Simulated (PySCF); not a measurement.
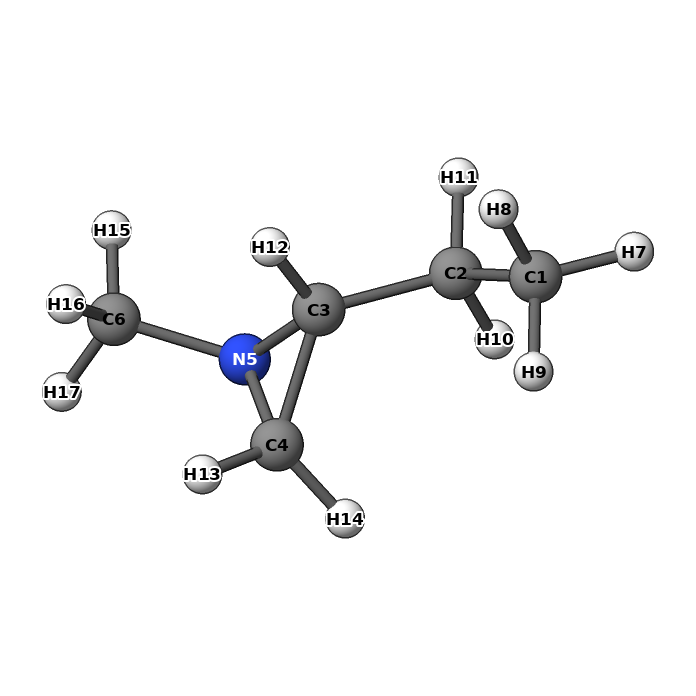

The questions are on isotropic NMR shieldings of the H atoms. The computed structure is the end point of a GFN2-xTB optimisation. No frequency run is at hand to confirm it as a minimum. Level of theory: GIAO PBE0/pcSseg-1 NMR shielding, non-relativistic, gas phase (PySCF 2.14.0).

List the isotropic NMR shieldings of the H atoms.

```json
{"atom": "H7", "σ (ppm)": "30.62"}
{"atom": "H8", "σ (ppm)": "30.80"}
{"atom": "H9", "σ (ppm)": "30.81"}
{"atom": "H10", "σ (ppm)": "30.99"}
{"atom": "H11", "σ (ppm)": "29.62"}
{"atom": "H12", "σ (ppm)": "30.89"}
{"atom": "H13", "σ (ppm)": "30.84"}
{"atom": "H14", "σ (ppm)": "30.54"}
{"atom": "H15", "σ (ppm)": "28.64"}
{"atom": "H16", "σ (ppm)": "30.65"}
{"atom": "H17", "σ (ppm)": "28.76"}
```

The PBE0/pcSseg-1 NMR shielding run behind this (17 atoms in its input) took 15 s of wall time on one thread of Arm Neoverse V1, with a peak memory of 0.77 GiB. The host was shared, so the time is rough.
